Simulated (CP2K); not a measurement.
**A workflow on C2H2AlCl (SMILES [Cl][Al]1[CH]=[CH]1)**

Aim: a structure relaxation (MNDO), then vibrational wavenumbers of C2H2AlCl. 

The results are computed with CP2K 2026.2.

1 further run of the same task is left out (set aside as unsound or not needed).

## 1. Starting point

C2H2AlCl has 6 atoms, charge 0, and is taken as a singlet. SMILES: `[Cl][Al]1[CH]=[CH]1`. The shape comes from GFN2-xTB, which is rough for such elements, and wasn't checked as a minimum. The run starts from this shape.

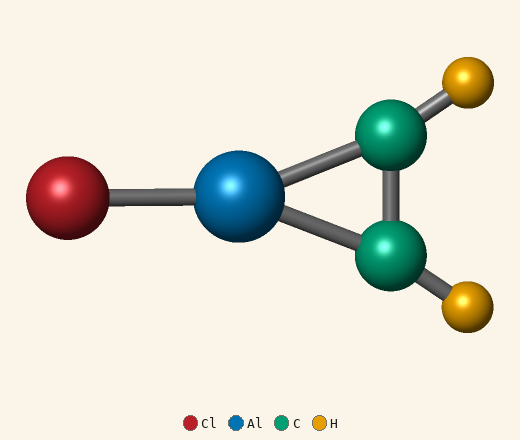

The structure, seen from a chosen angle (chlorine red, aluminium blue, carbon teal, hydrogen amber).

## 2. A geometry optimisation at MNDO (run 1)

File mol.inp:

```
&FORCE_EVAL
   METHOD Quickstep
   &DFT
      &QS
         METHOD MNDO
         EPS_DEFAULT 1.0E-10
         &SE
            &COULOMB
               CUTOFF [angstrom] 50
               RC_RANGE [angstrom] 0
            &END
            &EXCHANGE
               CUTOFF [angstrom] 50
               RC_RANGE [angstrom] 0
            &END
         &END
      &END
      &POISSON
         PERIODIC NONE
         POISSON_SOLVER ANALYTIC
      &END
      &SCF
         SCF_GUESS ATOMIC
         EPS_SCF 1.0E-07
         MAX_SCF 100
         ADDED_MOS 2
         &DIAGONALIZATION
            ALGORITHM STANDARD
         &END
         &MIXING
            METHOD DIRECT_P_MIXING
            ALPHA 0.4
         &END
      &END
      &PRINT
         &MOMENTS
            PERIODIC F
            REFERENCE COM
            MAX_MOMENT 1
         &END
         &MULLIKEN OFF
         &END
         &HIRSHFELD OFF
         &END
      &END
   &END
   &SUBSYS
      &CELL
         ABC 13 14.6 12.1
         PERIODIC NONE
      &END
      &COORD
         Cl    -1.458840    -2.643610     0.987050
         Al    -0.531490    -0.965850     0.360730
         C      0.753860     0.139540    -0.544910
         C     -0.173080     0.909640     0.152040
         H      1.573020     0.560390    -1.130280
         H     -0.163460     1.999890     0.175370
      &END
      &TOPOLOGY
         &CENTER_COORDINATES
         &END
      &END
   &END
&END
&MOTION
   &GEO_OPT
      OPTIMIZER BFGS
      MAX_ITER 100
      MAX_FORCE 1.0E-04
      RMS_FORCE 6.7E-05
   &END
   &PRINT
      &TRAJECTORY
         &EACH
            GEO_OPT 1
         &END
      &END
      &FORCES ON
         &EACH
            GEO_OPT 1
         &END
      &END
      &RESTART OFF
      &END
      &RESTART_HISTORY OFF
      &END
   &END
&END
&GLOBAL
   PROJECT_NAME mol
   RUN_TYPE GEO_OPT
   PRINT_LEVEL LOW
&END
```

Launch:

```sh
$ OMP_NUM_THREADS=1 cp2k.psmp mol.inp > mol.out
```

The log of the run:

```text
CP2K| version string:                                       CP2K version 2026.2
[...]
 GLOBAL| Method name                                                        CP2K
[...]
 GLOBAL| Run type                                                        GEO_OPT
[...]
                             - Atoms:                                          6
[...]
                             - Spherical basis functions:                     18
[...]
 Number of electrons:                                                         20
[...]
     1 P_Mix/Diag. 0.40E+00    0.0     0.82180625       -21.0135048678 -2.10E+01
[...]
  *** SCF run converged in    18 steps ***
[...]
 ENERGY| Total FORCE_EVAL ( QS ) energy [hartree]            -25.182731405960229
[...]
 OPT| Step number                                                              0
[...]
 OPT| Total energy [hartree]                                      -25.1827314060
[...]
 OPT| Step number                                                              6
[...]
 OPT| Total energy [hartree]                                      -25.2151347743
[...]
 OPT| Step number                                                              7
[...]
 OPT| Total energy [hartree]                                      -25.2151349939
[...]
 ***                    GEOMETRY OPTIMIZATION COMPLETED                      ***
[...]
    10 DIIS/Diag.  0.41E-07    0.0     0.00000007       -25.2151349939 -8.67E-13
  *** SCF run converged in    10 steps ***
  Core-core repulsion energy [eV]:                            834.04893812452053
  Core Hamiltonian energy [eV]:                             -1116.85673618856913
  Two-electron integral energy [eV]:                         -806.66183849991512
  Electronic energy [eV]:                                   -1520.18765543852692
  Total energy [eV]:                                         -686.13871731400627
  Atomic reference energy [eV]:                               686.45933578800293
  Heat of formation [kcal/mol]:                                 7.39363824118563
[...]
 SE_DIPOLE| Moment [Debye]         -0.73497784      -1.32935027       0.49701655
 SE_DIPOLE| Derivative [a.u.]       0.00000000       0.00000000       0.00000000
 ENERGY| Total FORCE_EVAL ( QS ) energy [hartree]            -25.215134993903973
[...]
```

Wall time 0.42 s (1 thread of Arm Neoverse V1, shared host).

The path in brief:

| step | energy from the first frame kept (eV) | largest force (eV/Å) |
| --- | --- | --- |
| 1 | 0.0000 | 3.3749 |
| 2 | -0.1697 | 1.7403 |
| 3 | -0.2046 | 0.1117 |
| 4 | -0.2062 | 0.0570 |
| 5 | -0.2066 | 0.0357 |
| 6 | -0.2066 | 0.0189 |
| 7 | -0.2066 | 0.0054 |
| 8 | -0.2066 | 0.0054 |

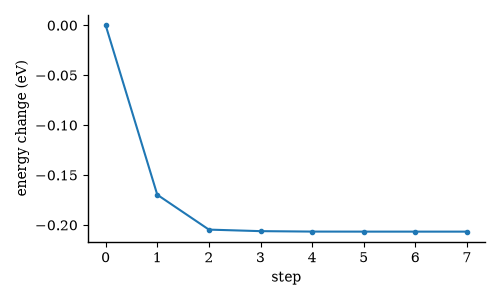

Energy along the run.

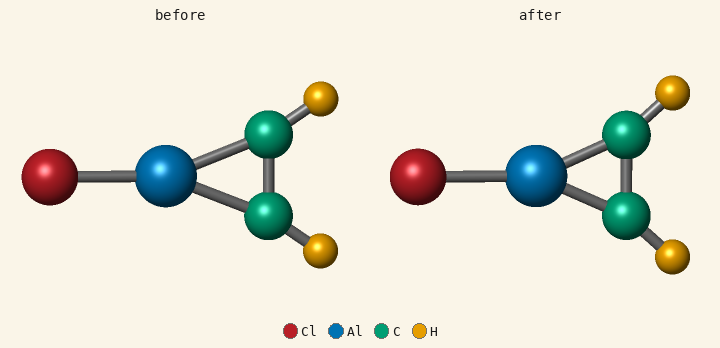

Before and after, at one scale.

After the run. Bond lengths: Cl1–Al2 2.056 Å, Al2–C3 1.717 Å, Al2–C4 1.717 Å, C3–C4 1.383 Å, C3–H5 1.076 Å, C4–H6 1.076 Å. Angles: Cl1–Al2–C3 156.3°, Cl1–Al2–C4 156.2°, C3–Al2–C4 47.5°, Al2–C3–C4 66.2°, Al2–C4–C3 66.2°, Al2–C3–H5 162.1°, C4–C3–H5 131.6°, Al2–C4–H6 162.2°, C3–C4–H6 131.6°.

## 3. The harmonic vibrations at MNDO (run 2)

File job.inp:

```
&GLOBAL
 PROJECT_NAME job
 RUN_TYPE VIBRATIONAL_ANALYSIS
 PRINT_LEVEL LOW
&END GLOBAL

&FORCE_EVAL
 METHOD QUICKSTEP
 &DFT
  CHARGE 0
  MULTIPLICITY 1
  &QS
   METHOD MNDO
   EPS_DEFAULT 1.0E-10
   &SE
    &COULOMB
     CUTOFF [angstrom] 50
     RC_RANGE [angstrom] 0
    &END COULOMB
    &EXCHANGE
     CUTOFF [angstrom] 50
     RC_RANGE [angstrom] 0
    &END EXCHANGE
   &END SE
  &END QS
  &POISSON
   PERIODIC NONE
   POISSON_SOLVER ANALYTIC
  &END POISSON
  &SCF
   SCF_GUESS ATOMIC
   EPS_SCF 1.0E-08
   MAX_SCF 100
   ADDED_MOS 2
   &DIAGONALIZATION
    ALGORITHM STANDARD
   &END DIAGONALIZATION
   &MIXING
    METHOD DIRECT_P_MIXING
    ALPHA 0.4
   &END MIXING
  &END SCF
  &PRINT
   &MOMENTS
    PERIODIC F
    REFERENCE COM
    MAX_MOMENT 1
   &END MOMENTS
   &MULLIKEN OFF
   &END MULLIKEN
   &HIRSHFELD OFF
   &END HIRSHFELD
  &END PRINT
 &END DFT
 &SUBSYS
  &CELL
   ABC [angstrom] 13 14.5 12.1
   PERIODIC NONE
  &END CELL
  &COORD
   Cl     5.052911     5.100563     7.062480
   Al     5.996820     6.811442     6.423737
   C      7.177803     7.737268     5.589648
   C      6.256982     8.502517     6.282051
   H      8.022543     8.011549     4.982016
   H      6.150374     9.567759     6.389782
  &END COORD
  &TOPOLOGY
   &CENTER_COORDINATES
   &END CENTER_COORDINATES
  &END TOPOLOGY
 &END SUBSYS
&END FORCE_EVAL

&VIBRATIONAL_ANALYSIS
 DX 0.01
 INTENSITIES T
 NPROC_REP 1
 &PRINT
  &PROGRAM_RUN_INFO ON
  &END PROGRAM_RUN_INFO
 &END PRINT
&END VIBRATIONAL_ANALYSIS
```

Launch:

```sh
$ OMP_NUM_THREADS=1 cp2k.psmp -i job.inp -o job.out
```

The log of the run:

```text
CP2K| version string:                                       CP2K version 2026.2
[...]
 GLOBAL| Method name                                                        CP2K
[...]
 GLOBAL| Run type                                           VIBRATIONAL_ANALYSIS
[...]
                             - Atoms:                                          6
[...]
                             - Spherical basis functions:                     18
[...]
  Dipole moment [Debye]
    X=   -0.00400182 Y=   -0.00262326 Z=   -0.00517723     Total=     0.00704981
 VIB|
[...]
 VIB|Frequency (cm^-1)  1.5643682834E+02    1.5883390720E+02    4.5363736367E+02
 VIB|IR int (KM/Mole)   2.1259463199E+01    1.1661478800E+01    1.0288242698E+01
[...]
 VIB|Frequency (cm^-1)  1.0031893376E+03    1.0273620418E+03    1.1775108530E+03
 VIB|IR int (KM/Mole)   2.0401096164E-03    1.1743471885E-04    1.0084360494E+01
[...]
 VIB|Frequency (cm^-1)  1.6073975934E+03    3.4733967484E+03    3.4847748722E+03
 VIB|IR int (KM/Mole)   1.1319776811E+01    8.8035211611E-01    9.6946608212E-03
[...]
```

It took 1.4 s on 1 thread of Arm Neoverse V1, shared host.

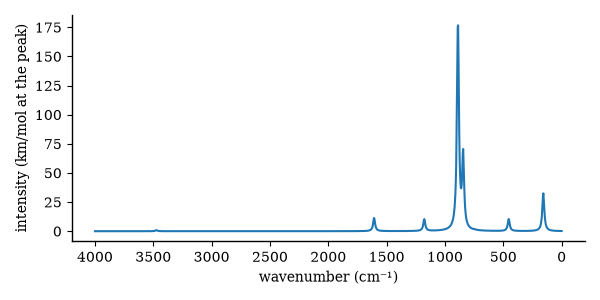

Harmonic infrared spectrum, unscaled, lines broadened by 10 cm⁻¹.

## 4. Results

| quantity | value |
| --- | --- |
| run 1, MNDO: total energy at the end | -25.21513 Eh |
| run 1, MNDO: dipole moment | 1.60 D |
| run 1, MNDO: heat of formation | 7.4 kcal/mol |
| run 2, MNDO: lowest harmonic wavenumber | 156 cm⁻¹ |
| run 2, MNDO: highest harmonic wavenumber | 3485 cm⁻¹ |
| run 2, MNDO: zero-point energy | 89.8 kJ/mol |

What this shows: The optimisation (run 1, MNDO) took 7 steps. All 12 modes (run 2, MNDO) are real, so the shape is a minimum at this level.
